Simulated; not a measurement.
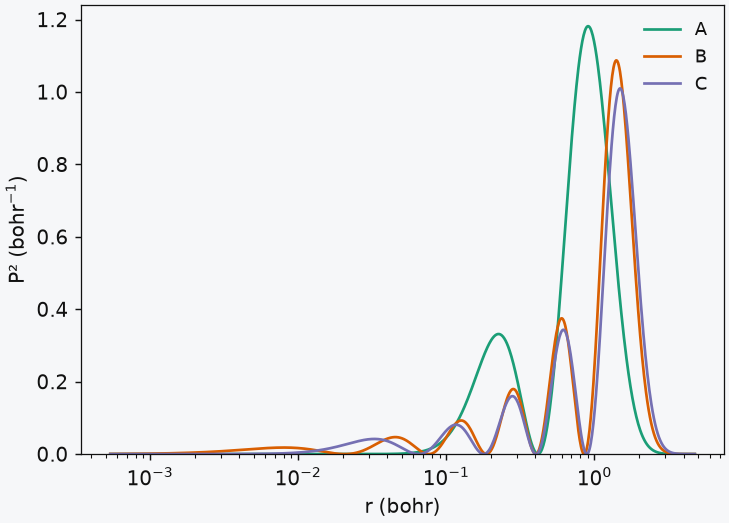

Np¹⁰⁺ (Z = 93, 83 electrons); electrons: [Xe] 4f14 5d10 5f1 6s2 6p2 (high spin). Computed with the in-house radial solver: non-relativistic Kohn-Sham, PBE, spin-polarised, spherical densities, point nucleus.

```
Z 93
configuration [Hg] 5f1 6p2 7s0 6d0
relativity non-relativistic
functional pbe,pbe
spin polarised
nucleus point
```

The plot shows the radial probability densities P² of 6p up, 6s up and 5f up.

### Which curve belongs to which orbital?

A is 5f up; B is 6s up; C is 6p up. 5f up: outer maximum at 0.907 bohr, ⟨r⟩ = 1.04 bohr, 1 node, eigenvalue −146.4 eV; 6s up: outer maximum at 1.41 bohr, ⟨r⟩ = 1.45 bohr, 5 nodes, eigenvalue −160.1 eV; 6p up: outer maximum at 1.49 bohr, ⟨r⟩ = 1.54 bohr, 4 nodes, eigenvalue −141.9 eV.

The run behind this took 0.29 s of wall time on one thread (processor not recorded).
